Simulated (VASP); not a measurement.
# InP: structure and properties in VASP, part 2 of 5

How well does r2SCAN reproduce what experiment finds for InP? The cell is relaxed first, and properties follow on it. The start is a cell from a database of measured crystal structures.

VASP 6.6.1; r2SCAN; plane waves and PAW (In_d, P).

So far, gap on the k-mesh (eV): step 2 (relaxing cell and atoms (r2SCAN)) 1.04. The relaxed cell has a = 5.903 Å (conventional setting).

The database entry behind the starting cell differs from later determinations by our own check (0.1 to 0.3 % short, probably kX units), so it need not match the best structure at ambient conditions.

## (3) Second relaxation

The basis stayed that of the start cell while the cell moved. A rerun from the cell reached resets it; the error of the finite cutoff stays.

Contents of INCAR:

```
SYSTEM = InP
PREC = Accurate
ENCUT = 400
EDIFF = 1E-06
NELM = 100
ISMEAR = 0
SIGMA = 0.05
LREAL = .FALSE.
ALGO = Normal
METAGGA = R2SCAN
LASPH = .TRUE.
NBANDS = 15
LORBIT = 11
LWAVE = .FALSE.
LCHARG = .FALSE.
KPAR = 2
IBRION = 2
NSW = 60
ISIF = 3
EDIFFG = -0.01
```

Contents of POSCAR:

```
InP
1.0
    0.0000000000      2.9514900876      2.9514900876
    2.9514900876      0.0000000000      2.9514900876
    2.9514900876      2.9514900876      0.0000000000
In P
1 1
Direct
    0.0000000000      0.0000000000      0.0000000000
    0.2500000000      0.2500000000      0.2500000000
```

Contents of KPOINTS:

```
Automatic mesh
0
Gamma
6 6 6
0 0 0
```

PAW data sets: In_d and P (PBE family, release 64).

On the command line:

```sh
mpirun -np 2 vasp_std
```

The log of the run:

```text
[banner, memory and clock lines left out]
running    2 mpi-ranks, on    1 nodes
 distrk:  each k-point on    1 cores,    2 groups
 distr:  one band on    1 cores,    1 groups

 POSCAR found type information on POSCAR InP
 POSCAR found :  2 types and       2 ions
 [... a notice as in an earlier step ...]

 LDA part: xc-table for (None), standard interpolation
 POSCAR, INCAR and KPOINTS ok, starting setup
 FFT: planning ... GRIDC
 FFT: planning ... GRID_SOFT
 FFT: planning ... GRID
 WAVECAR not read
 entering main loop
       N       E                     dE             d eps       ncg     rms          rms(c)
DAV:   1     0.795209054164E+02    0.79521E+02   -0.74212E+03   480   0.112E+03
DAV:   2    -0.288965654264E+02   -0.10842E+03   -0.10467E+03   522   0.279E+02
DAV:   3    -0.357098591174E+02   -0.68133E+01   -0.67782E+01   599   0.748E+01
DAV:   4    -0.358821396998E+02   -0.17228E+00   -0.17222E+00   595   0.135E+01
DAV:   5    -0.358942803407E+02   -0.12141E-01   -0.12140E-01   717   0.291E+00    0.721E+00
DAV:   6    -0.322920356547E+02    0.36022E+01   -0.16820E+00   620   0.299E+01    0.385E+00
DAV:   7    -0.322763274137E+02    0.15708E-01   -0.27264E-01   571   0.411E+00    0.244E+00
DAV:   8    -0.322856807132E+02   -0.93533E-02   -0.17718E-02   641   0.125E+00    0.109E+00
DAV:   9    -0.322871865224E+02   -0.15058E-02   -0.24204E-03   605   0.401E-01    0.137E-01
DAV:  10    -0.322871935482E+02   -0.70259E-05   -0.35965E-04   641   0.208E-01    0.163E-01
DAV:  11    -0.322872269118E+02   -0.33364E-04   -0.42246E-05   651   0.675E-02    0.793E-02
DAV:  12    -0.322872190402E+02    0.78717E-05   -0.42933E-05   599   0.966E-02    0.583E-02
DAV:  13    -0.322872188598E+02    0.18039E-06   -0.25470E-06   620   0.121E-02
   1 F= -.32287219E+02 E0= -.32287219E+02  d E =-.322872E+02
 curvature:   0.00 expect dE= 0.000E+00 dE for cont linesearch  0.000E+00
 trial: gam= 0.00000 g(F)=  0.377E-44 g(S)=  0.406E-04 ort = 0.000E+00 (trialstep = 0.100E+01)
 search vector abs. value=  0.406E-04
 bond charge predicted
       N       E                     dE             d eps       ncg     rms          rms(c)
DAV:   1    -0.322876588674E+02   -0.43983E-03   -0.10928E-02   620   0.213E+00    0.173E-01
DAV:   2    -0.322872698949E+02    0.38897E-03   -0.75894E-04   592   0.660E-01    0.553E-02
DAV:   3    -0.322872076397E+02    0.62255E-04   -0.16517E-04   627   0.300E-01    0.403E-02
DAV:   4    -0.322872091789E+02   -0.15392E-05   -0.10301E-05   536   0.292E-02    0.422E-02
DAV:   5    -0.322872068091E+02    0.23698E-05   -0.87072E-07   387   0.937E-03    0.269E-02
DAV:   6    -0.322872015919E+02    0.52171E-05   -0.46357E-06   585   0.199E-02    0.110E-02
DAV:   7    -0.322872019165E+02   -0.32459E-06   -0.40585E-07   247   0.531E-03
   2 F= -.32287202E+02 E0= -.32287202E+02  d E =0.169432E-04
 trial-energy change:    0.000017  1 .order    0.000001   -0.000041    0.000042
 step:   0.2631(harm=  0.4910)  dis= 0.00000  next Energy=   -32.287224 (dE=-0.504E-05)
 bond charge predicted
       N       E                     dE             d eps       ncg     rms          rms(c)
DAV:   1    -0.322874623425E+02   -0.26075E-03   -0.59890E-03   620   0.157E+00    0.118E-01
DAV:   2    -0.322872503436E+02    0.21200E-03   -0.40992E-04   599   0.487E-01    0.374E-02
DAV:   3    -0.322872190058E+02    0.31338E-04   -0.86024E-05   627   0.217E-01    0.327E-02
DAV:   4    -0.322872193447E+02   -0.33886E-06   -0.54403E-06   522   0.211E-02
   3 F= -.32287219E+02 E0= -.32287219E+02  d E =-.484870E-06
 curvature:  -0.20 expect dE=-0.656E-06 dE for cont linesearch -0.656E-06
 trial: gam=-0.20465 g(F)=  0.912E-44 g(S)=  0.334E-05 ort = 0.117E-04 (trialstep = 0.853E+00)
 search vector abs. value=  0.276E-06
 reached required accuracy - stopping structural energy minimisation
```

Run time: 63 s. Hardware: 2 MPI ranks of AMD EPYC 7R43, shared host; peak memory 0.25 GiB; 2.1 min of CPU time.

OUTCAR, selected parts (step 3):

```text
  LATTYP: Found a face centered cubic cell.
 ALAT       =     5.9029801752

The static configuration has the point symmetry T_d .

 Found     16 irreducible k-points:

   ENCUT  =  400.0 eV  29.40 Ry    5.42 a.u.   6.81  6.81  6.81*2*pi/ulx,y,z

   NELECT =      18.0000    total number of electrons

 E-fermi :   5.0343

 k-point     1 :       0.0000    0.0000    0.0000
  band No.  band energies     occupation
    ...
      5      -9.6722      2.00000
      6      -7.0694      2.00000
      7       4.7793      2.00000
      8       4.7794      2.00000
      9       4.7794      2.00000
     10       5.8177      0.00000
     11       9.2151      0.00000
     12       9.2151      0.00000
     13       9.2151      0.00000
     14      13.7834      0.00000
    ...

 k-point     2 :       0.1667    0.0000    0.0000
  band No.  band energies     occupation
    ...
      5      -9.6716      2.00000
      6      -6.7502      2.00000
      7       2.6244      2.00000
      8       4.4765      2.00000
      9       4.4765      2.00000
     10       6.8858      0.00000
     11       9.6158      0.00000
     12       9.6605      0.00000
     13       9.6605      0.00000
     14      13.8267      0.00000
    ...

  Total        0.0067983      0.0067983      0.0067983      0.0000000      0.0000000     -0.0000000
  in kB        0.2117185      0.2117185      0.2117185      0.0000000      0.0000000     -0.0000000
  external PRESSURE =       0.2117185 kB  Pullay stress =       0.0000000 kB

  energy-cutoff  :      400.00
  volume of cell :       51.45
      direct lattice vectors                 reciprocal lattice vectors
     0.000000000  2.951933684  2.951933684    -0.169380499  0.169380499  0.169380499
     2.951933684  0.000000000  2.951933684     0.169380499 -0.169380499  0.169380499
     2.951933684  2.951933684  0.000000000     0.169380499  0.169380499 -0.169380499

 POSITION                                       TOTAL-FORCE (eV/Angst)
 -----------------------------------------------------------------------------------
      0.00000      0.00000      0.00000        -0.000000     -0.000000     -0.000000
      1.47597      1.47597      1.47597         0.000000      0.000000      0.000000
 -----------------------------------------------------------------------------------
    total drift:                                0.000003      0.000003      0.000003

  FREE ENERGIE OF THE ION-ELECTRON SYSTEM (eV)
  ---------------------------------------------------
  free  energy   TOTEN  =       -32.2872193447 eV

  energy  without entropy=      -32.2872193447  energy(sigma->0) =      -32.28721934

 total charge
# of ion       s       p       d       tot
------------------------------------------
    1        0.815   0.782   9.900  11.497
    2        1.017   1.507   0.000   2.524
--------------------------------------------------
tot          1.832   2.289   9.900  14.021

[... 5 parts as in an earlier step ...]

[... 6 further parts left out ...]
```

CONTCAR:

```
InP
   1.00000000000000
     0.0000000000000000    2.9519336836040648    2.9519336836040648
     2.9519336836040648    0.0000000000000000    2.9519336836040648
     2.9519336836040648    2.9519336836040648    0.0000000000000000
  In              P
     1     1
Direct
     0.0000000000000000    0.0000000000000000    0.0000000000000000
     0.2500000000000000    0.2500000000000000    0.2500000000000000
```

Little changed from the start: no atom moved by 0.005 Å and no cell edge by 0.1 %.

Numbers from this step:

```
Fermi energy                    : 5.034 eV
pressure                        : 0.02117 GPa
SCF cycles over all ionic steps : 24
gap on the k-mesh               : 1.038 eV
least direct gap on the k-mesh  : 1.038 eV
```

It ends with forces that vanish by symmetry and a pressure of 0.02 GPa. The volume moved by only 0.05 %, so the volume is settled.

## (4) Density, ELF and potential (r2SCAN)

A single point on the relaxed cell gives a clean self-consistent state, with density, ELF and potential written out.

Changes to INCAR since step 3:

```diff
@@ -14,7 +14,5 @@
 LWAVE = .FALSE.
-LCHARG = .FALSE.
-KPAR = 2
-IBRION = 2
-NSW = 60
-ISIF = 3
-EDIFFG = -0.01
+LCHARG = .TRUE.
+ISIF = 2
+LELF = .TRUE.
+LVHAR = .TRUE.
```

Contents of POSCAR:

```
InP
1.0
    0.0000000000      2.9519336836      2.9519336836
    2.9519336836      0.0000000000      2.9519336836
    2.9519336836      2.9519336836      0.0000000000
In P
1 1
Direct
    0.0000000000      0.0000000000      0.0000000000
    0.2500000000      0.2500000000      0.2500000000
```

KPOINTS is that of step 3.

On the command line:

```sh
mpirun -np 2 vasp_std
```

The log of the run:

```text
[banner, memory and clock lines left out]
running    2 mpi-ranks, on    1 nodes
 distrk:  each k-point on    2 cores,    1 groups
 distr:  one band on    1 cores,    2 groups

 POSCAR found type information on POSCAR InP
 POSCAR found :  2 types and       2 ions
 [... a notice as in an earlier step ...]

 LDA part: xc-table for (None), standard interpolation
|                                                                             |
|           W    W    AA    RRRRR   N    N  II  N    N   GGGG   !!!           |
|           W    W   A  A   R    R  NN   N  II  NN   N  G    G  !!!           |
|           W    W  A    A  R    R  N N  N  II  N N  N  G       !!!           |
|           W WW W  AAAAAA  RRRRR   N  N N  II  N  N N  G  GGG   !            |
|           WW  WW  A    A  R   R   N   NN  II  N   NN  G    G                |
|           W    W  A    A  R    R  N    N  II  N    N   GGGG   !!!           |
|                                                                             |
|     The number of bands has been changed from the values supplied in        |
|     The orbitals not found in the WAVECAR file will be initialized with     |
|     random numbers, which is usually adequate. For correlated               |
|     calculations, however, you should redo the groundstate calculation.     |
|     I found NBANDS = 15. Now, NBANDS = 16.                                  |
|                                                                             |

 POSCAR, INCAR and KPOINTS ok, starting setup
 FFT: planning ... GRIDC
 FFT: planning ... GRID_SOFT
 FFT: planning ... GRID
 WAVECAR not read
 entering main loop
       N       E                     dE             d eps       ncg     rms          rms(c)
DAV:   1     0.780723896454E+02    0.78072E+02   -0.74254E+03   520   0.108E+03
DAV:   2    -0.291870712519E+02   -0.10726E+03   -0.10294E+03   568   0.269E+02
DAV:   3    -0.357020907804E+02   -0.65150E+01   -0.64900E+01   680   0.689E+01
DAV:   4    -0.358854633541E+02   -0.18337E+00   -0.18333E+00   648   0.126E+01
DAV:   5    -0.358945552683E+02   -0.90919E-02   -0.90918E-02   744   0.224E+00    0.727E+00
DAV:   6    -0.322921390850E+02    0.36024E+01   -0.16402E+00   624   0.280E+01    0.386E+00
DAV:   7    -0.322764389979E+02    0.15700E-01   -0.26596E-01   624   0.385E+00    0.244E+00
DAV:   8    -0.322856557886E+02   -0.92168E-02   -0.16708E-02   696   0.116E+00    0.108E+00
DAV:   9    -0.322871886434E+02   -0.15329E-02   -0.22060E-03   616   0.368E-01    0.111E-01
DAV:  10    -0.322872072763E+02   -0.18633E-04   -0.36655E-04   648   0.201E-01    0.147E-01
DAV:  11    -0.322872406474E+02   -0.33371E-04   -0.35825E-05   712   0.447E-02    0.921E-02
DAV:  12    -0.322872384077E+02    0.22396E-05   -0.41829E-05   584   0.919E-02    0.680E-02
DAV:  13    -0.322872379033E+02    0.50442E-06   -0.26514E-06   680   0.114E-02
   1 F= -.32287238E+02 E0= -.32287238E+02  d E =-.255020E-15
```

Elapsed: 31 s, on 2 MPI ranks; peak memory 0.2 GiB.

OUTCAR, selected parts (step 4):

```text
  LATTYP: Found a face centered cubic cell.
 ALAT       =     5.9038673672

The static configuration has the point symmetry T_d .

 Found     16 irreducible k-points:

   k-points           NKPTS =     16   k-points in BZ     NKDIM =     16   number of bands    NBANDS=     16

   NELECT =      18.0000    total number of electrons

 E-fermi :   5.0440

 k-point     1 :       0.0000    0.0000    0.0000
  band No.  band energies     occupation
    ...
      5      -9.6751      2.00000
      6      -7.0692      2.00000
      7       4.7792      2.00000
      8       4.7792      2.00000
      9       4.7792      2.00000
     10       5.8184      0.00000
     11       9.2157      0.00000
     12       9.2158      0.00000
     13       9.2158      0.00000
     14      13.7844      0.00000
    ...

 k-point     2 :       0.1667    0.0000    0.0000
  band No.  band energies     occupation
    ...
      5      -9.6745      2.00000
      6      -6.7501      2.00000
      7       2.6247      2.00000
      8       4.4764      2.00000
      9       4.4764      2.00000
     10       6.8864      0.00000
     11       9.6161      0.00000
     12       9.6610      0.00000
     13       9.6611      0.00000
     14      13.8265      0.00000
    ...

  Total        0.0122626      0.0122626      0.0122626      0.0000000      0.0000000      0.0000000
  in kB        0.3818950      0.3818950      0.3818950      0.0000000      0.0000000      0.0000000
  external PRESSURE =       0.3818950 kB  Pullay stress =       0.0000000 kB

 POSITION                                       TOTAL-FORCE (eV/Angst)
 -----------------------------------------------------------------------------------
      0.00000      0.00000      0.00000         0.000000      0.000000      0.000000
      1.47597      1.47597      1.47597        -0.000000     -0.000000     -0.000000
 -----------------------------------------------------------------------------------
    total drift:                                0.000003      0.000003      0.000003

  FREE ENERGIE OF THE ION-ELECTRON SYSTEM (eV)
  ---------------------------------------------------
  free  energy   TOTEN  =       -32.2872379033 eV

  energy  without entropy=      -32.2872379033  energy(sigma->0) =      -32.28723790

 total charge
# of ion       s       p       d       tot
------------------------------------------
    1        0.814   0.782   9.900  11.497
    2        1.017   1.507   0.000   2.524
--------------------------------------------------
tot          1.831   2.289   9.900  14.021

[... 6 parts as in an earlier step ...]

[... 5 further parts left out ...]
```

This step gave:

| Quantity | Value |
| --- | --- |
| SCF cycles | 13 |
| bands | 16 |
| Fermi energy | 5.044 eV |
| pressure | 0.03819 GPa |
| gap on the k-mesh | 1.039 eV |
| least direct gap on the k-mesh | 1.039 eV |

Valence electrons inside each PAW sphere by angular momentum. Sphere charges, by row:

```
atom  s (e)  p (e)  d (e)  tot (e)
 In1  0.814  0.782    9.9     11.5
  P2  1.017  1.507      0    2.524
```

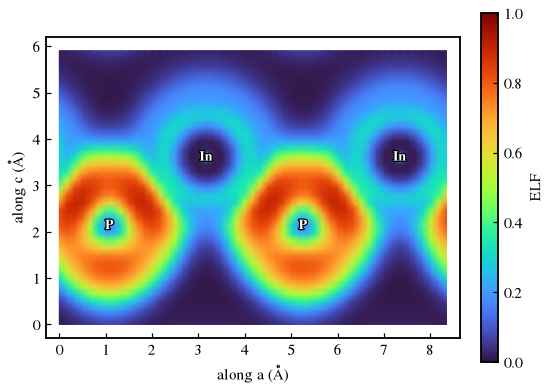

ELF in the ac plane of a cell with a along [110], b along [-110] and c along [001] of the cube at fractional y = 0.000, with atoms of In and P within 0.2 Å of it. It is the smooth field of the valence electrons, not physical close to the nuclei. The map starts off the cell's origin, so that atoms lie inside it.

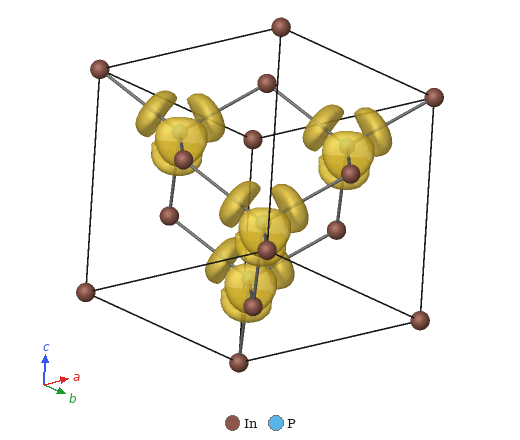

Surface of ELF = 0.81. Bonds to atoms that aren't drawn are left out.

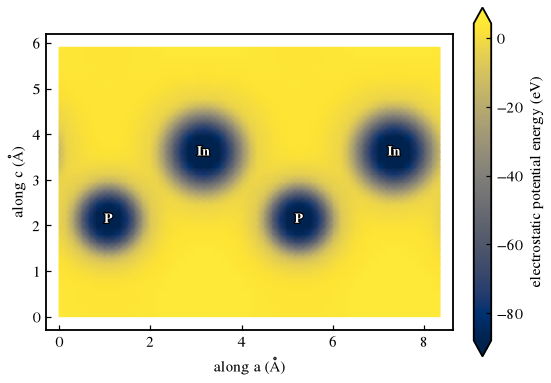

Electrostatic potential energy in the ac plane of a cell with a along [110], b along [-110] and c along [001] of the cube at fractional y = 0.000, with atoms of In and P within 0.2 Å of it. With pseudopotentials it is smooth inside the atoms' cores, unlike the true potential. The map starts off the cell's origin, so that atoms lie inside it.

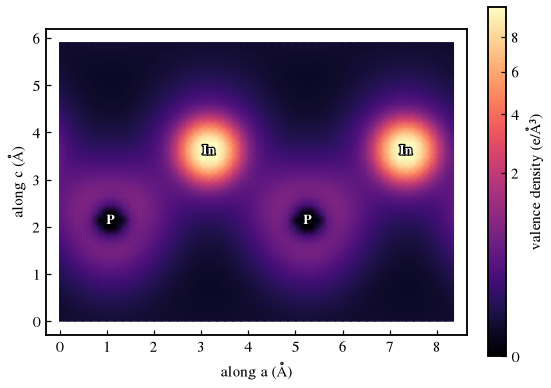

Valence density in the ac plane of a cell with a along [110], b along [-110] and c along [001] of the cube at fractional y = 0.000, with atoms of In and P within 0.2 Å of it. It is the smooth field of the valence electrons, not physical close to the nuclei. The map starts off the cell's origin, so that atoms lie inside it. The colour scale is stretched toward low values.

In this run the pressure is 0.04 GPa, small enough to go on.

(Part 2 of 5 ends here.)

[Lines on the potential files, build, host, timing and source positions are cut from VASP's logs without a mark.]

[Logs are printed without paths, hosts, clocks, repeated set-up lines and the standing remarks that a program may print on its own settings, such as how far it seeks lower states.]

[Hosts, paths, dates, database ids (printed as entryN), source tags and the programs' standing remarks are cut or masked in the printed files.]

[A measured line is paired with the nearest computed mode of its activity, which favours agreement.]

[In band tables of VASP the shares of atoms and orbitals are scaled to a sum of 1 inside the atoms' spheres.]
